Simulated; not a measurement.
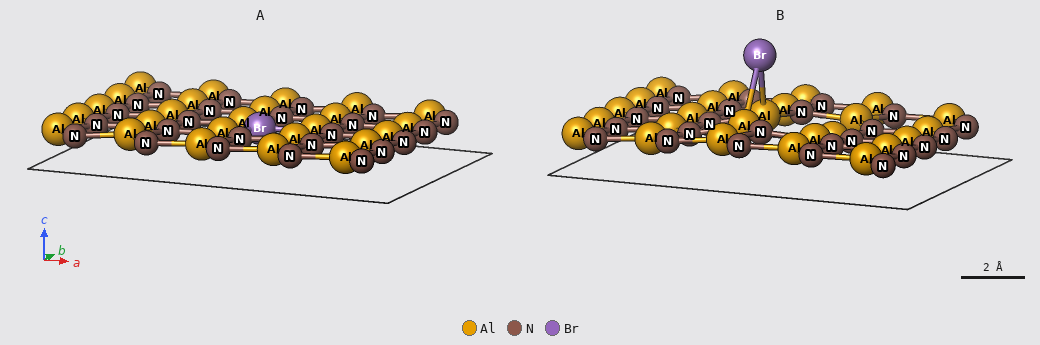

Two geometries of a slab of composition Al₂₅N₂₄Br, drawn at one scale. One is the start of a relaxation, the other its converged end. The picture is a ball-and-stick view of the cell of the calculation, outlined in the plane, without the vacuum (origin shifted), seen slightly off an axis.

Theory: DFT, PBEsol, PAW, plane waves. (plane-wave cutoff 420 eV; k-point mesh 1 × 1 × 1; no spin polarisation; atoms relaxed in a fixed cell; force threshold 0.03 eV/Å; at most 80 steps)

> Which geometry has the lower energy?

Structure B is the relaxed one. The largest move relative to the layer's centre is that of the Br atom, 2.42 Å at 16° to the normal (+c side). By element the largest moves are Br 2.42 Å, Al 0.26 Å, N 0.21 Å. The cell doesn't change. Some distances before and after: Al–Br 1.826 → 3.526 Å, Al–Br 1.771 → 2.576 Å, Al–Br 1.827 → 2.593 Å, Al–N 1.875 → 1.806 Å. Bonds break, among them: Al–Br (1.83 → 3.53 Å). Among the angles between lasting bonds that change: Al–Br–Al 122.5° → 70.2°, N–Al–Br 119.0° → 103.2°, N–Al–Br 117.1° → 102.8°. Over 20 accepted moves (21 points after the start) the energy falls by 16.183 eV per cell of the calculation. Largest force component: 19 eV/Å at the start, 0.013 eV/Å at the end. 1 step only repeated the SCF at the same geometry.

The run behind this (50 atoms in its input, 2 SCF iterations) took 2.5 min on 7 threads of Arm Neoverse V2. The command was `dft run in.yaml --threads 7 --pin off --max-ram 13300MiB --runs-dir r --events-out ev --progress --plain`. The host was shared with other jobs. The program was a development build.
